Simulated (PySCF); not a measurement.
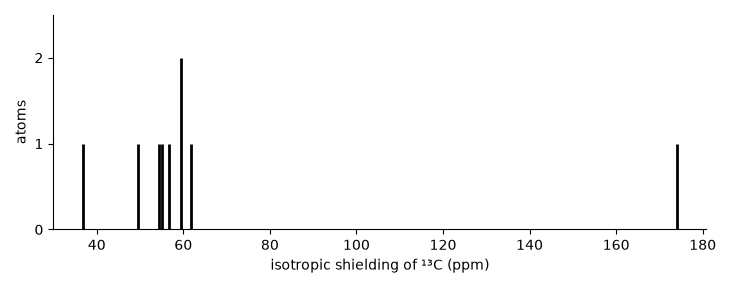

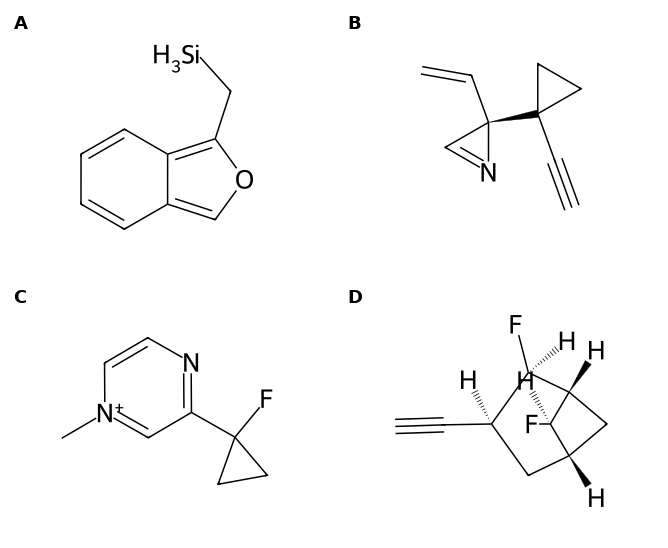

The sticks are computed shieldings of one of the molecules, for one fixed geometry (PBE0-D3(BJ)/def2-SVP) with near-equal lines merged to their mean. Low shielding means a high chemical shift. Method: GIAO PBE0/pcSseg-1 NMR shielding, non-relativistic, IEF-PCM cyclohexane (PySCF 2.14.0).

Question: Which molecule gives this pattern?

Answer: A, `[SiH3]Cc1occ2ccccc12`. Its 9 C atoms give lines at 36.8, 49.4, 54.4, 55.1, 56.7, 59.5 (2 atoms), 61.7, 174.0 ppm.

Run times: 4 timed runs behind this (PBE0/pcSseg-1 NMR shielding; inputs of 19 to 21 atoms) needed 78 s to 2.5 min of wall time each, on one thread (processor not recorded).
